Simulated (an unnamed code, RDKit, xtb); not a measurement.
**Isomers of C4H6BrClO, a sample narrowed down**

A sample of isomers of C4H6BrClO is drawn. Aim: find which of them has the lowest free energy at 298.15 K, then its properties. The sample is small against all isomers, and the most stable one of this formula need not be in it.

Plan: many cheap relaxations first (GFN2-xTB), then density-functional screening, relaxation at B3LYP/def2-SVP, vibrations (at GFN2-xTB) and a final energy. The numbers are computed, not measured.

**1. Possible bonding patterns**

Isomers were taken from a list of plausible structures; this is a sample, not all of them. That gives 5 candidates.

| label | SMILES | spin |
| --- | --- | --- |
| c340 | Cl[C@]1(Br)CCOC1 | singlet |
| c555 | ClCC1(Br)COC1 | singlet |
| c715 | OC/C=C(\Br)CCl | singlet |
| c735 | Cl[C@@H](Br)[C@H]1CCO1 | singlet |
| c764 | O=C[C@H](CCl)CBr | singlet |

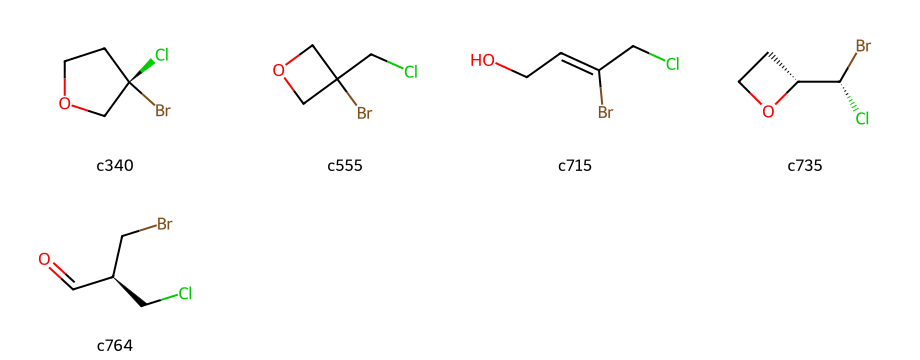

Structural formulas of the candidates.

Candidates are built by distance geometry, with a force field where one applies, in up to four conformers (letters a to d).

**2. Search with GFN2-xTB**

All 15 starts are relaxed the same way. One of them, c735b (taken from a list of plausible isomers, embedded by distance geometry and MMFF94), in full:

start.xyz reads:

```xyz
13
c735b
C     -0.428056    -0.132917    -2.345281
C     -0.409872    -0.822392    -1.018934
C      0.857910    -0.944305    -0.150014
C      0.086999    -0.163236     0.851601
Br     0.563260    -1.238926    -3.657790
Cl     0.377691     1.507872    -2.352687
O     -1.049944    -0.038952     0.034564
H     -1.413343    -0.001979    -2.728191
H     -0.936042    -1.810259    -1.074086
H      1.747826    -0.415047    -0.576036
H      1.186228    -1.919694     0.096168
H      0.508573     0.801596     1.187840
H     -0.156862    -0.707355     1.777984
```

Run with:

```sh
$ xtb start.xyz --gfn 2 --opt
```

Log (excerpt; [...] marks lines left out):

```text
* xtb version 6.7.1
[...]
          :  # basis functions                  46          :
[...]
          :  # electrons                        42          :
[...]
          :  Hamiltonian                  GFN2-xTB          :
[...]
          :  net charge                          0          :
          :  unpaired electrons                  0          :
[...]
   *** convergence criteria satisfied after 16 iterations ***
[...]
   *** GEOMETRY OPTIMIZATION CONVERGED AFTER 11 ITERATIONS ***
[...]
   *** convergence criteria satisfied after 3 iterations ***
[...]
         ::                     SUMMARY                     ::
         :::::::::::::::::::::::::::::::::::::::::::::::::::::
         :: total energy             -24.295288820277 Eh    ::
         :: gradient norm              0.000662175182 Eh/a0 ::
         :: HOMO-LUMO gap              4.566500865403 eV    ::
         ::.................................................::
         :: SCC energy               -24.457350251905 Eh    ::
         :: -> isotropic ES            0.028213981013 Eh    ::
         :: -> anisotropic ES          0.000541783245 Eh    ::
         :: -> anisotropic XC         -0.002684228196 Eh    ::
         :: -> dispersion             -0.010801391214 Eh    ::
         :: repulsion energy           0.162061431628 Eh    ::
         :: add. restraining           0.000000000000 Eh    ::
         :: total charge               0.000000000000 e     ::
         :::::::::::::::::::::::::::::::::::::::::::::::::::::
[...]
        21        2.0000           -0.4224144             -11.4945 (HOMO)
        22                         -0.2545986              -6.9280 (LUMO)
[...]
     #   Z          covCN         q      C6AA      α(0)
     1   6          3.703     0.119    18.783     6.197
     2   6          4.206     0.127    18.444     6.099
     3   6          3.844    -0.070    21.809     6.643
     4   6          4.036     0.083    19.127     6.212
     5  35          1.198    -0.134   188.749    22.152
     6  17          1.105    -0.146   103.749    15.583
     7   8          1.741    -0.322    19.378     5.944
     8   1          0.926     0.082     1.956     2.187
     9   1          0.923     0.046     2.371     2.408
    10   1          0.925     0.063     2.163     2.300
    11   1          0.925     0.055     2.256     2.349
    12   1          0.924     0.050     2.317     2.380
    13   1          0.924     0.047     2.356     2.400
[...]
     #   Z sym  total        # sym  WBO       # sym  WBO       # sym  WBO
 ---------------------------------------------------------------------------
     1   6      3.929 --     2      0.987     6      0.975     8      0.967
                             5      0.959
     2   6      3.955 --     3      0.993     1      0.987     7      0.979
                             9      0.955
     3   6      3.986 --     4      1.005     2      0.993    11      0.981
                            10      0.977
     4   6      3.942 --     3      1.005    13      0.975    12      0.975
                             7      0.969
     5  35      1.051 --     1      0.959
     6  17      1.067 --     1      0.975
     7   8      2.048 --     2      0.979     4      0.969
     8   1      0.993 --     1      0.967
     9   1      0.998 --     2      0.955
[...]
molecular dipole:
                 x           y           z       tot (Debye)
 q only:        0.181      -0.532       0.554
   full:       -0.212       0.101       1.065       2.772
molecular quadrupole (traceless):
[...]
          | TOTAL ENERGY              -24.295288820277 Eh   |
          | GRADIENT NORM               0.000662175182 Eh/α |
          | HOMO-LUMO GAP               4.566500865403 eV   |
           -------------------------------------------------
[...]
```

**3. What the search left**

15 of the 15 relaxations converged. 15 distinct structures remain:

| label | start | SMILES after | spin | energy (kcal/mol) |
| --- | --- | --- | --- | --- |
| c340a | drawn | Cl[C@]1(Br)CCOC1 | singlet | 0.0 |
| c340b | drawn | Cl[C@]1(Br)CCOC1 | singlet | 0.2 |
| c764b | drawn | O=C[C@H](CCl)CBr | singlet | 16.0 |
| c764a | drawn | O=C[C@H](CCl)CBr | singlet | 16.1 |
| c764d | drawn | O=C[C@H](CCl)CBr | singlet | 16.9 |
| c555b | drawn | ClCC1(Br)COC1 | singlet | 17.8 |
| c735b | drawn | Cl[C@@H](Br)[C@H]1CCO1 | singlet | 17.9 |
| c764c | drawn | O=C[C@H](CCl)CBr | singlet | 18.2 |
| c735a | drawn | Cl[C@@H](Br)[C@H]1CCO1 | singlet | 18.6 |
| c555a | drawn | ClCC1(Br)COC1 | singlet | 18.7 |
| c735c | drawn | Cl[C@@H](Br)[C@H]1CCO1 | singlet | 19.4 |
| c715d | drawn | OC/C=C(\Br)CCl | singlet | 22.8 |
| c715b | drawn | OC/C=C(\Br)CCl | singlet | 23.4 |
| c715c | drawn | OC/C=C(\Br)CCl | singlet | 23.5 |
| c715a | drawn | OC/C=C(\Br)CCl | singlet | 24.0 |

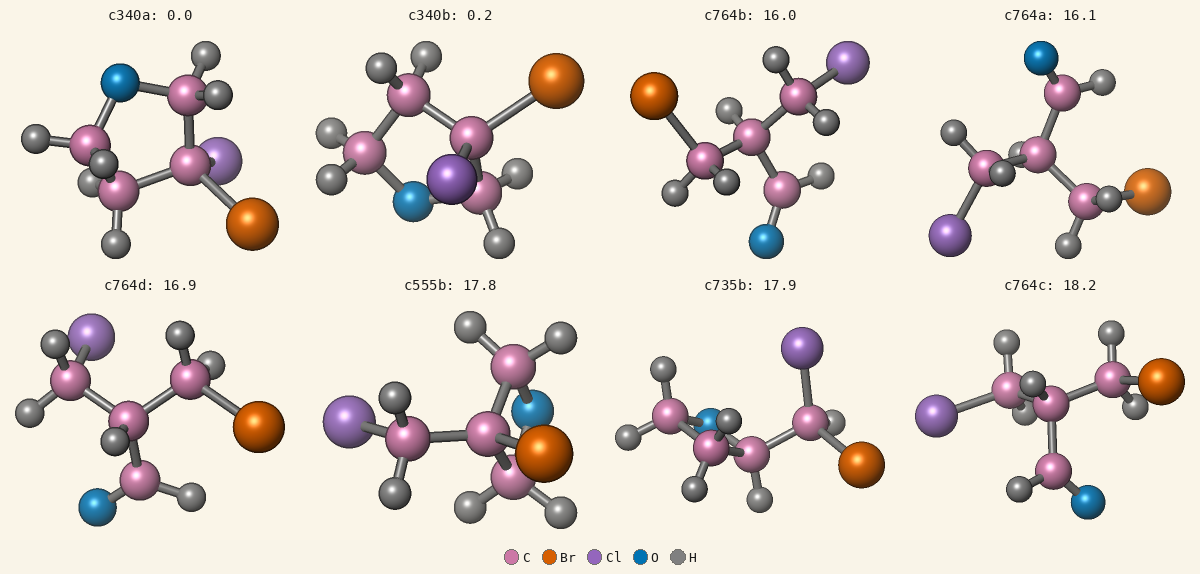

The 8 lowest minima that did not fall apart, with their GFN2-xTB energies in kcal/mol.

**4. Screening with a density functional**

A choice of the minima (the low ones first, few conformers of a pattern, up to a cap) and the lowest that fell apart get a single point at r2SCAN-D4/def2-SVP on the tight-binding geometry, and one at HF/STO-3G for comparison. The lowest singlets are also tried as triplets at the same geometry (label ending in t). Within 30 kcal/mol but not screened, among others: c764d, c764c, c735c, c715c, c715a. The first, c340a:

input.yaml reads:

```yaml
crystal:
  periodic: [false, false, false]
  atoms:
    - symbol: C
      position_ang: [0.562489, -1.748708, 0.349068]
    - symbol: C
      position_ang: [-0.795426, -1.168070, -0.049297]
    - symbol: C
      position_ang: [-0.533564, 0.334806, 0.075420]
    - symbol: C
      position_ang: [1.538960, -0.559118, 0.201648]
    - symbol: Br
      position_ang: [0.524966, -2.373793, 2.216818]
    - symbol: Cl
      position_ang: [1.029628, -3.128263, -0.673426]
    - symbol: O
      position_ang: [0.799598, 0.492721, -0.362432]
    - symbol: H
      position_ang: [-1.006019, -1.423014, -1.089036]
    - symbol: H
      position_ang: [-1.611159, -1.519615, 0.578052]
    - symbol: H
      position_ang: [-0.637239, 0.661052, 1.120634]
    - symbol: H
      position_ang: [-1.169209, 0.944870, -0.564077]
    - symbol: H
      position_ang: [2.374071, -0.784785, -0.464658]
    - symbol: H
      position_ang: [1.934970, -0.268413, 1.184978]
basis:
  gaussian:
    orbitals: def2-SVP
scf:
  lower_state_search: off
hamiltonian:
  xc: {name: r2SCAN}
  dispersion: d4
```

Run with:

```sh
$ dft run input.yaml --threads 4 --pin off --max-ram 7830MiB --events-out events.jsonl --progress --plain --runs-dir runs
```

Log (excerpt; [...] marks lines left out):

```text
Warning: RAYON_NUM_THREADS=4 ignored (pool sized by the plan → 4); use --threads N
Functional definition: r2SCAN
  name "r2SCAN"
[...]
1663 factors; their error is unknown
[...]
mean field -88839.75257257 eV, -3264.8006892948 hartree, gradient 7.0e-6 eV, S^2 0.000000; 0 other end points of the search recorded, 0 dependent functions left out
reference -88839.75258150 eV, -3264.8006896231 hartree; 45, 45 occupied and 105, 105 virtual orbitals, 1663 factors
Total energy: -88839.85247469 eV, -3264.8043606302 hartree
Checks for a lower state left out: stability, starts, cluster_reference, orbital_swaps, neighbouring_geometries, increment
```

Wall time 1.9 s (4 threads of Arm Neoverse V2, shared host); peak memory 0.23 GiB.

Relative energies in kcal/mol, each column from its lowest structure that stays in one piece:

| label | SMILES | spin | GFN2-xTB | HF/STO-3G | r2SCAN-D4/def2-SVP |
| --- | --- | --- | --- | --- | --- |
| c764b | O=C[C@H](CCl)CBr | singlet | 16.0 | 25.1 | 0.0 |
| c764a | O=C[C@H](CCl)CBr | singlet | 16.1 | 25.1 | 0.0 |
| c340b | Cl[C@]1(Br)CCOC1 | singlet | 0.2 | 0.0 | 2.7 |
| c340a | Cl[C@]1(Br)CCOC1 | singlet | 0.0 | 0.6 | 4.2 |
| c715d | OC/C=C(\Br)CCl | singlet | 22.8 | 44.6 | 14.3 |
| c715b | OC/C=C(\Br)CCl | singlet | 23.4 | 43.9 | 15.6 |
| c735b | Cl[C@@H](Br)[C@H]1CCO1 | singlet | 17.9 | 19.2 | 18.8 |
| c555b | ClCC1(Br)COC1 | singlet | 17.8 | 19.8 | 19.5 |
| c735a | Cl[C@@H](Br)[C@H]1CCO1 | singlet | 18.6 | 19.1 | 20.6 |
| c555a | ClCC1(Br)COC1 | singlet | 18.7 | 19.9 | 20.6 |
| c764bt | O=C[C@H](CCl)CBr | triplet | – | – | 79.8 |
| c340bt | Cl[C@]1(Br)CCOC1 | triplet | – | – | 118.6 |

Measured from c764b, GFN2-xTB misplaces c340a by 20 kcal/mol against r2SCAN-D4/def2-SVP, so minima dropped on its energies alone could hide the lowest isomer.

**5. Relaxing the best candidates**

5 candidates are relaxed at B3LYP/def2-SVP (chosen among the lowest in one piece, one conformer a pattern). The first, c764b:

input.yaml reads:

```yaml
crystal:
  periodic: [false, false, false]
  atoms:
    - {symbol: C, position_ang: [-1.377920, -0.476172, 0.487379]}
    - {symbol: C, position_ang: [-0.921055, 0.881016, 0.990646]}
    - {symbol: C, position_ang: [-0.295508, 1.701238, -0.138597]}
    - {symbol: C, position_ang: [0.046578, 0.700725, 2.152497]}
    - {symbol: Br, position_ang: [0.415829, 2.386712, 3.052519]}
    - {symbol: Cl, position_ang: [-1.491465, 2.059220, -1.412212]}
    - {symbol: O, position_ang: [-1.154653, -1.517746, 1.031612]}
    - {symbol: H, position_ang: [-1.960443, -0.415561, -0.448240]}
    - {symbol: H, position_ang: [-1.824131, 1.402192, 1.336068]}
    - {symbol: H, position_ang: [0.528389, 1.161292, -0.607456]}
    - {symbol: H, position_ang: [0.059500, 2.661638, 0.238678]}
    - {symbol: H, position_ang: [1.004247, 0.307432, 1.813289]}
    - {symbol: H, position_ang: [-0.376093, 0.030701, 2.900091]}
basis:
  gaussian:
    orbitals: def2-SVP
hamiltonian:
  xc: {name: B3LYP}
scf:
  lower_state_search: off
relax:
  f_tol: 0.006
```

Run with:

```sh
$ dft run input.yaml --threads 4 --pin off --max-ram 7830MiB --events-out events.jsonl --progress --plain --runs-dir runs
```

Log (excerpt; [...] marks lines left out):

```text
Warning: RAYON_NUM_THREADS=4 ignored (pool sized by the plan → 4); use --threads N
[...]
Functional definition: B3LYP
  name "B3LYP"
[...]
1635 factors; integrals over basis functions are off by at most 3.0e-4 eV
[...]
mean field -88845.60796944 eV, -3265.0158711607 hartree, gradient 3.7e-6 eV, S^2 0.000000; 0 other end points of the search recorded, 0 dependent functions left out
[...]
reference -88845.60823006 eV, -3265.0158807386 hartree; 45, 45 occupied and 105, 105 virtual orbitals, 1635 factors
relax step   1: F+E_penalty+E_count = -88845.60796944 eV  Δ(F+E_penalty+E_count) = +0.000e0 eV  max|allowed force component| = 7.181e-1 eV/Å  Δτ_max = 0.0000 Å  (17 SCF iters, accepted)
[...]
relax step   7: F+E_penalty+E_count = -88845.64759560 eV  Δ(F+E_penalty+E_count) = -2.628e-5 eV  max|allowed force component| = 1.027e-2 eV/Å  Δτ_max = 0.0020 Å  (13 SCF iters, accepted)
[...]
Atom 4 at     0.410745     2.391711     3.102735 Å, force    -0.000556     0.000436     0.000372 eV/Å
Atom 5 at    -1.508210     2.114740    -1.436196 Å, force     0.001048    -0.000519     0.001439 eV/Å
Atom 6 at    -1.150753    -1.528428     1.057770 Å, force    -0.000076    -0.003507     0.002117 eV/Å
Atom 7 at    -1.990100    -0.461102    -0.447327 Å, force    -0.000308     0.000498    -0.002244 eV/Å
Atom 8 at    -1.816599     1.407317     1.320449 Å, force    -0.000792     0.001068     0.000696 eV/Å
Atom 9 at     0.526443     1.172319    -0.651872 Å, force     0.000484    -0.000461    -0.000298 eV/Å
Atom 10 at     0.082694     2.658666     0.233783 Å, force     0.000481     0.000489     0.000686 eV/Å
Atom 11 at     1.021758     0.309785     1.845235 Å, force     0.001747     0.000272    -0.000406 eV/Å
Atom 12 at    -0.379760     0.020190     2.900171 Å, force     0.000381    -0.001258     0.000025 eV/Å
Dipole moment:     0.092721     0.096326    -0.093849 e Å
Checks for a lower state left out: stability, starts, cluster_reference, orbital_swaps, neighbouring_geometries, increment
```

Wall time 18 s (4 threads of Arm Neoverse V2, shared host); peak memory 0.44 GiB.

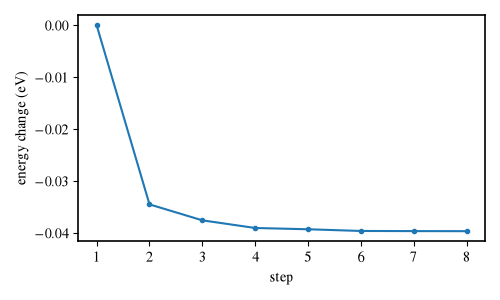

Energy along the run, all evaluated steps.

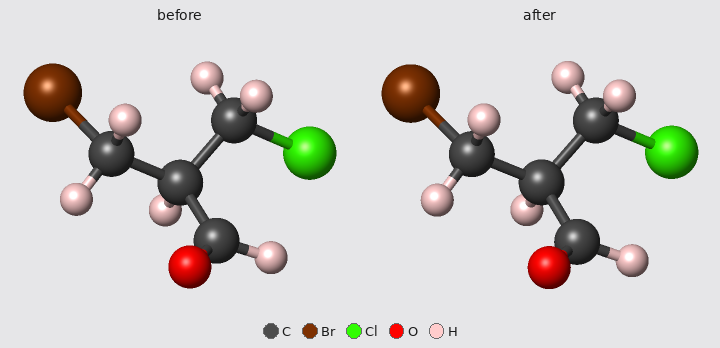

Before and after, at one scale.

After the run. Bond lengths: C1–C2 1.529 Å, C2–C3 1.534 Å, C2–C4 1.526 Å, C4–Br5 1.968 Å, C3–Cl6 1.807 Å, C1–O7 1.205 Å, C1–H8 1.117 Å, C2–H9 1.107 Å, C3–H10 1.100 Å, C3–H11 1.097 Å, C4–H12 1.098 Å, C4–H13 1.095 Å. Some angles: C1–C2–C3 111.8°, C1–C2–C4 109.9°, C3–C2–C4 112.7°, C2–C1–O7 124.0°, C2–C3–Cl6 112.4°, C2–C4–Br5 112.9°, C1–C2–H9 105.7°, C3–C2–H9 107.2°, C4–C2–H9 109.2°, C2–C1–H8 114.4°.

**6. The relaxed candidates**

| label | spin | r2SCAN-D4/def2-SVP (kcal/mol) | B3LYP/def2-SVP, relaxed (kcal/mol) | time |
| --- | --- | --- | --- | --- |
| c764b | singlet | 0.0 | 0.0 | 18 s |
| c340b | singlet | 2.7 | 6.3 | 23 s |
| c715d | singlet | 14.3 | 13.8 | 35 s |
| c735b | singlet | 18.8 | 21.1 | 16 s |
| c555b | singlet | 19.5 | 21.9 | 18 s |

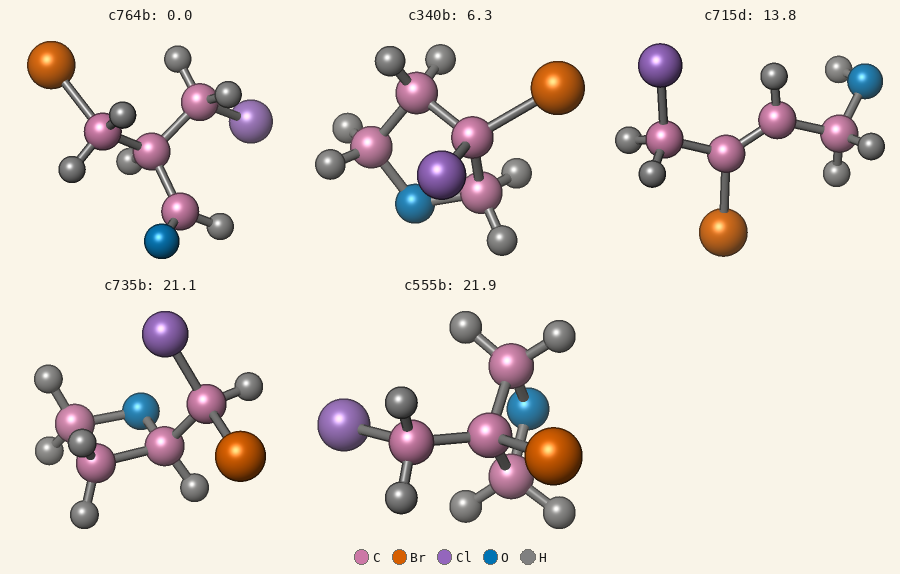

The relaxed structures, with energies at B3LYP/def2-SVP in kcal/mol.

**7. Harmonic analysis of the finalists**

The lowest few in one piece go on as finalists (c735b, c555b drop out). In this search the thermal terms come from GFN2-xTB at its own nearest minimum. The first, c764b:

start.xyz reads:

```xyz
13
c764b
C     -1.384365    -0.490725     0.491200
C     -0.907177     0.876916     0.979450
C     -0.297702     1.707284    -0.157718
C      0.046302     0.704012     2.158595
Br     0.410745     2.391711     3.102735
Cl    -1.508210     2.114740    -1.436196
O     -1.150753    -1.528428     1.057770
H     -1.990100    -0.461102    -0.447327
H     -1.816599     1.407317     1.320449
H      0.526443     1.172319    -0.651872
H      0.082694     2.658666     0.233783
H      1.021758     0.309785     1.845235
H     -0.379760     0.020190     2.900171
```

Run with:

```sh
$ xtb start.xyz --gfn 2 --ohess tight
```

Log (excerpt; [...] marks lines left out):

```text
* xtb version 6.7.1
[...]
          :  # basis functions                  46          :
[...]
          :  # electrons                        42          :
[...]
          :  Hamiltonian                  GFN2-xTB          :
[...]
          :  net charge                          0          :
          :  unpaired electrons                  0          :
[...]
   *** convergence criteria satisfied after 15 iterations ***
[...]
   *** GEOMETRY OPTIMIZATION CONVERGED AFTER 8 ITERATIONS ***
[...]
   *** convergence criteria satisfied after 3 iterations ***
[...]
         ::                     SUMMARY                     ::
         :::::::::::::::::::::::::::::::::::::::::::::::::::::
         :: total energy             -24.298239900082 Eh    ::
         :: gradient norm              0.000242788153 Eh/a0 ::
         :: HOMO-LUMO gap              3.442019186217 eV    ::
         ::.................................................::
         :: SCC energy               -24.487210225391 Eh    ::
         :: -> isotropic ES            0.029994557388 Eh    ::
         :: -> anisotropic ES          0.000530841773 Eh    ::
         :: -> anisotropic XC          0.003782690417 Eh    ::
         :: -> dispersion             -0.010305469633 Eh    ::
         :: repulsion energy           0.188970325308 Eh    ::
         :: add. restraining           0.000000000000 Eh    ::
         :: total charge               0.000000000000 e     ::
         :::::::::::::::::::::::::::::::::::::::::::::::::::::
[...]
        21        2.0000           -0.4232882             -11.5183 (HOMO)
        22                         -0.2967968              -8.0763 (LUMO)
[...]
molecular dipole:
                 x           y           z       tot (Debye)
 q only:        0.217       0.046      -0.063
   full:        0.052      -0.376      -0.543       1.684
molecular quadrupole (traceless):
[...]
          | TOTAL ENERGY              -24.298239900153 Eh   |
          | TOTAL ENTHALPY            -24.197309905092 Eh   |
          | TOTAL FREE ENERGY         -24.242387156511 Eh   |
          | GRADIENT NORM               0.000241735541 Eh/α |
[...]
```

**8. Thermal terms of the finalists**

As xtb prints them, at 298.15 K, with its own treatment of low modes:

| label | SMILES | spin | lowest mode (cm⁻¹) | zero-point (kcal/mol) | G − E (kcal/mol) |
| --- | --- | --- | --- | --- | --- |
| c764b | O=C[C@H](CCl)CBr | singlet | 61 | 57.5 | 35.0 |
| c340b | Cl[C@]1(Br)CCOC1 | singlet | 36i | 58.8 | 38.4 |
| c715d | OC/C=C(\Br)CCl | singlet | 32 | 56.9 | 34.4 |

c340b keeps an imaginary mode, a small one that points to a nearly free motion; the harmonic terms are rough for it.

**9. Last filter: a higher level**

Each finalist gets a single point at CCSD(T)/def2-SVP + MP2/def2-TZVPP - MP2/def2-SVP.

c764b, CCSD(T)/def2-SVP:

input.yaml reads:

```yaml
crystal:
  periodic: [false, false, false]
  atoms:
    - {symbol: C, position_ang: [-1.384365, -0.490725, 0.491200]}
    - {symbol: C, position_ang: [-0.907177, 0.876916, 0.979450]}
    - {symbol: C, position_ang: [-0.297702, 1.707284, -0.157718]}
    - {symbol: C, position_ang: [0.046302, 0.704012, 2.158595]}
    - {symbol: Br, position_ang: [0.410745, 2.391711, 3.102735]}
    - {symbol: Cl, position_ang: [-1.508210, 2.114740, -1.436196]}
    - {symbol: O, position_ang: [-1.150753, -1.528428, 1.057770]}
    - {symbol: H, position_ang: [-1.990100, -0.461102, -0.447327]}
    - {symbol: H, position_ang: [-1.816599, 1.407317, 1.320449]}
    - {symbol: H, position_ang: [0.526443, 1.172319, -0.651872]}
    - {symbol: H, position_ang: [0.082694, 2.658666, 0.233783]}
    - {symbol: H, position_ang: [1.021758, 0.309785, 1.845235]}
    - {symbol: H, position_ang: [-0.379760, 0.020190, 2.900171]}
basis:
  gaussian: {orbitals: def2-SVP}
correlation: {method: ccsd_t, frozen_orbitals: {C: 1, H: 0, O: 1, Br: 9, Cl: 5}}
```

Run with:

```sh
$ dft run input.yaml --threads 4 --pin off --max-ram 7830MiB --events-out events.jsonl --progress --plain --runs-dir runs
```

Log (excerpt; [...] marks lines left out):

```text
Warning: RAYON_NUM_THREADS=4 ignored (pool sized by the plan → 4); use --threads N
Functional definition: HF
  name "HF"
[...]
1490 factors; integrals over basis functions are off by at most 1.3e-3 eV
[...]
mean field -88738.99665299 eV, -3261.0979775450 hartree, gradient 2.1e-6 eV, S^2 0.000000; 0 other end points of the search recorded, 0 dependent functions left out
19 core orbitals not correlated: weight in the atoms' cores, before any rotation towards them, 1.000 or more for the frozen orbitals, at most 0.000 for the correlated occupied ones
reference -88738.99665299 eV, -3261.0979775450 hartree; 26, 26 occupied and 105, 105 virtual orbitals, 1490 factors
second order -29.80266756 eV of doubles, -0.00000000 eV of singles
cycle   1  -30.32991540 eV  change   -5.3e-1 eV  update   1.2e-1
[...]
cycle   9  -31.25412440 eV  change   -3.2e-5 eV  update   3.6e-5
perturbative correction -0.95581858 eV, -0.0351256851 hartree
Total energy: -88771.20659598 eV, -3262.2816711172 hartree
```

Run time: 35 s. Hardware: 4 threads of Arm Neoverse V2, shared host; peak memory 1.4 GiB.

[end of part 1 of 2]
